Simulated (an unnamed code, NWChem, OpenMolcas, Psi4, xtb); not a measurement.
**Redistribution: CH2Br2 + C3H4F2 → C2H5Br + C2HBrF2**

Gas-phase species: CH2Br2 (dibromomethane) `BrCBr`, singlet; C3H4F2 `C/C(F)=C/F`, singlet; C2H5Br (bromoethane) `CCBr`, singlet; C2HBrF2 `F/C=C(\F)Br`, singlet. The partners trade Br for CH3; both sit on C, so the bond types are kept.

Shapes, held fixed at every level: PBE0-D4/def2-TZVP. Programs: unnamed code, NWChem 7.3.0, OpenMolcas 26.06, xtb 6.7.1. A level may come from different programs for different species; with the same settings they agree closely. Electronic energies: no zero-point or thermal term.

```tsv
level	kind	ΔE (kJ/mol)	less CCSD(T)/def2-TZVPP
GFN1-xTB	semi-empirical	-9.6	-23.2
HF/def2-TZVPP	Hartree–Fock	+20.4	+6.8
r2SCAN-D4/def2-TZVPP	meta-GGA	+11.7	-1.9
PBE0/def2-SVP	global hybrid	+10.5	-3.1
PBE0-D4/def2-TZVPP	global hybrid	+13.3	-0.3
wB97M-V/def2-TZVPP	range-separated hybrid	+14.3	+0.7
wB97X-V/def2-TZVPP	range-separated hybrid	+13.9	+0.3
B2PLYP/def2-TZVPP	double hybrid	+14.9	+1.3
CCSD(T)/def2-TZVPP	coupled cluster or CI	+13.6	0.0
```

The highest level, CCSD(T)/def2-TZVPP, gives ΔE = +13.6 kJ/mol; the levels span -9.6 to +20.4. They disagree on the sign: 8 of 9 are positive. The column of differences is taken from that level and isn't an error. No measured value is set beside it here. Relativity is left out for Br. Outer-core shells of Br are correlated, in sets that cover them unevenly.

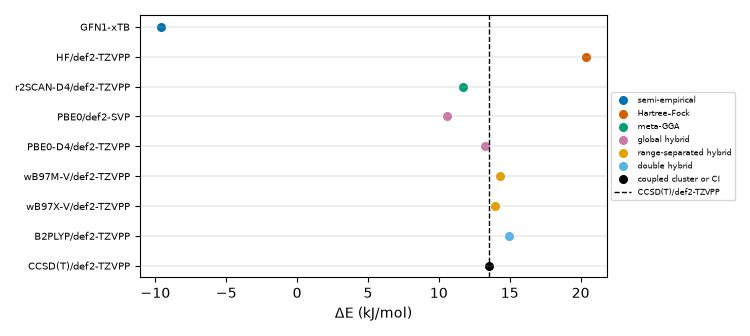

The values of the table, level by level.

Hardware: 1 to 4 threads of various AMD EPYC, Arm Neoverse and Intel Xeon processors (where recorded). The unnamed code was a development build.
